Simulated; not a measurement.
## Electronic structure of Cl3FHOTi (doublet) in real space

The calculation's input:

```
crystal:
  periodic: [false, false, false]
  atoms:
    - { symbol: Ti, position_ang: [0.167908, -0.110531, -0.507997] }
    - { symbol: Cl, position_ang: [-0.389607, 0.643996, 2.92884] }
    - { symbol: Cl, position_ang: [2.202577, -0.105911, -1.364574] }
    - { symbol: Cl, position_ang: [-0.834366, 1.762587, 0.20585] }
    - { symbol: O, position_ang: [-0.705164, -1.633683, -0.466005] }
    - { symbol: H, position_ang: [-1.439728, -2.218173, -0.208829] }
    - { symbol: F, position_ang: [-0.146321, -0.003487, 4.367915] }
magnetization:
  spin_polarized: true
  initial_magnetization: 1
basis:
  gaussian: { orbitals: def2-SVP }
hamiltonian:
  xc: pbe
relax:
  f_tol: 0.03
  max_steps: 50
output:
  orbitals: {}
```

Command:

```sh
dft run input.yaml --threads 4 --pin off --max-ram 5120MiB --backend cpu --events-out ev --progress --plain --runs-dir out
```

The fields are those of the run's last geometry, not of the input's.

All numbers below come from UKS PBE/def2-SVP.

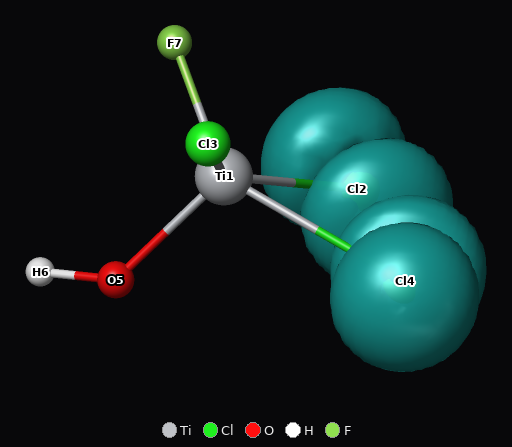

Figure 1. Isosurface of the spin density (α minus β) at +0.03 e/Å³ (teal), seen from one side.

> Which atoms carry the spin?

The unpaired spin (1 electron) lies mostly on Cl4 (about 0.5) and Cl2 (about 0.5), in electrons by Hirshfeld's partition.

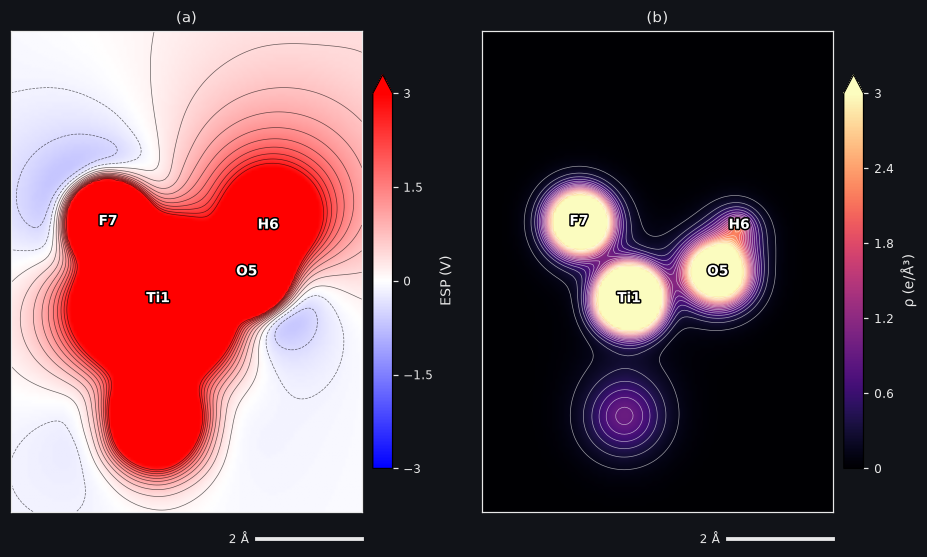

Figure 2. (a) molecular electrostatic potential; (b) electron density on the plane of atoms O5, Ti1 and F7.

> What do the fields say about this system?

The section cuts through Ti, O, H and F sites.
Ti–F (1.74 Å): the density is about 1.1 e/Å³ at the midpoint.
Ti–O (1.76 Å): ρ at the midpoint is about 1.1 e/Å³.
O–H (0.98 Å): ρ at the midpoint is about 3.6 e/Å³.
In this plane, outside the dense part of the molecule, the potential is most negative (−0.7 V) near F7.

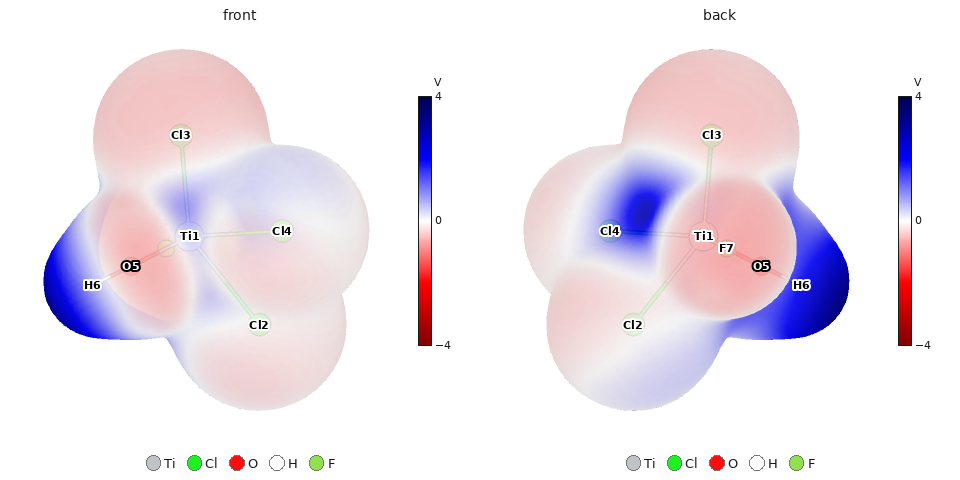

Figure 3. The molecular electrostatic potential painted on the density surface at 0.002 e/bohr³, seen from the front and from behind; red is negative and blue positive.

> Where is the surface potential most negative and most positive?

The most negative region (about −0.6 V) lies over F7, the most positive (about +3.3 V) over H6.

The PBE/def2-SVP relaxation behind this (7 atoms in its input) took 1.7 min (wall time) on 4 threads of Arm Neoverse V2, with a peak memory of 0.33 GiB. The host was shared, so the time is rough. The program was a development build.
